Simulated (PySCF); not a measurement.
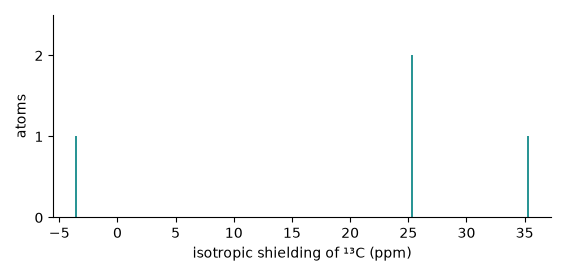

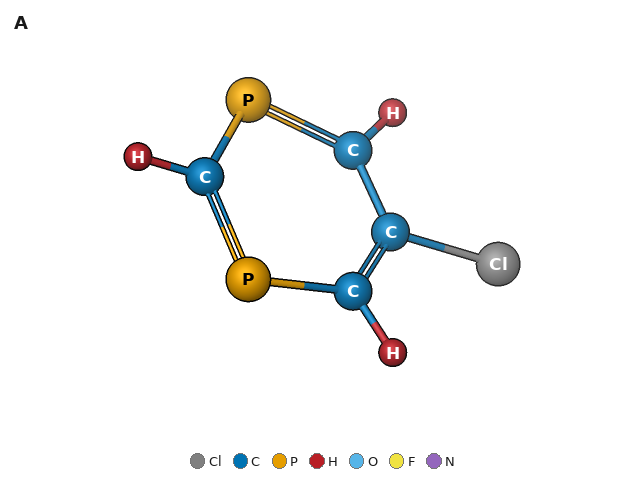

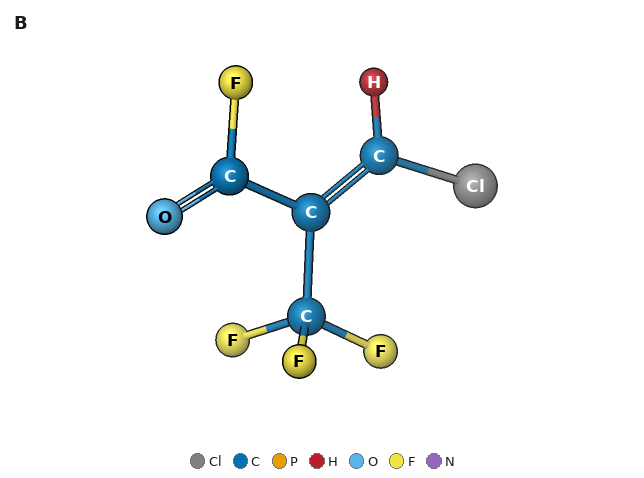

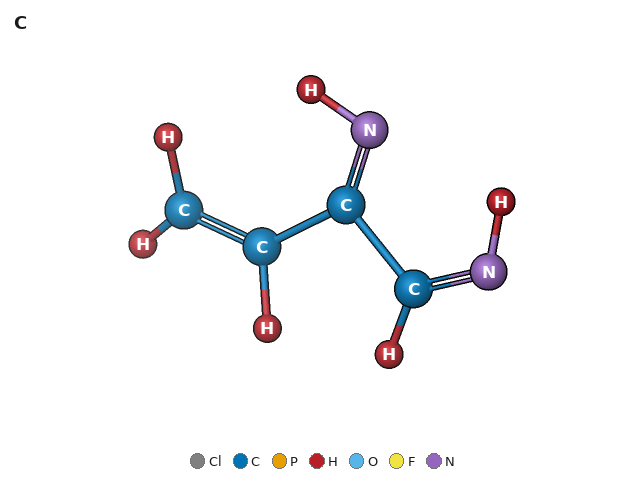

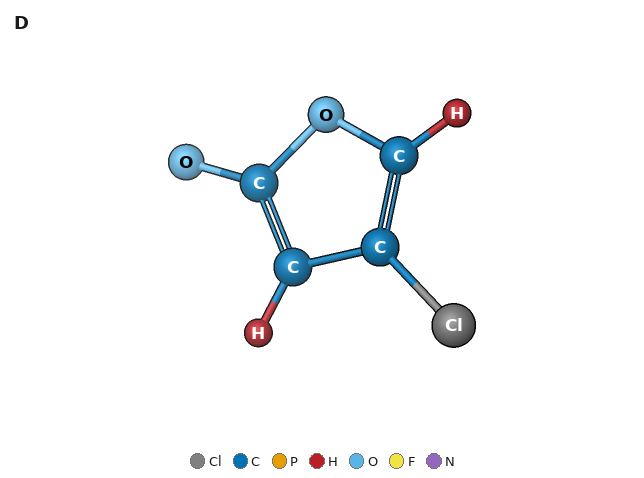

The sticks are computed shieldings of one of the molecules, for one fixed geometry (GFN2-xTB) with near-equal lines merged to their mean. Low shielding means a high chemical shift. Method: GIAO PBE0/pcSseg-1 NMR shielding, non-relativistic, gas phase (PySCF 2.14.0).

### Match the spectrum to a structure.

A, `Clc1cpcpc1`. Its 4 C atoms give lines at −3.6, 25.3 (2 atoms), 35.3 ppm.

The geometry is semi-empirical. Around P such bond lengths and angles can be off by a tenth of an ångström or more and by several degrees, and values that hang on the shape move with them.

Run times: 4 timed runs behind this (PBE0/pcSseg-1 NMR shielding; inputs of 9 to 12 atoms) took 18 to 42 s of wall time each, on one thread of Arm Neoverse N1 or Intel Xeon at 2.7 GHz. The hosts were shared with other jobs, which can slow a run.
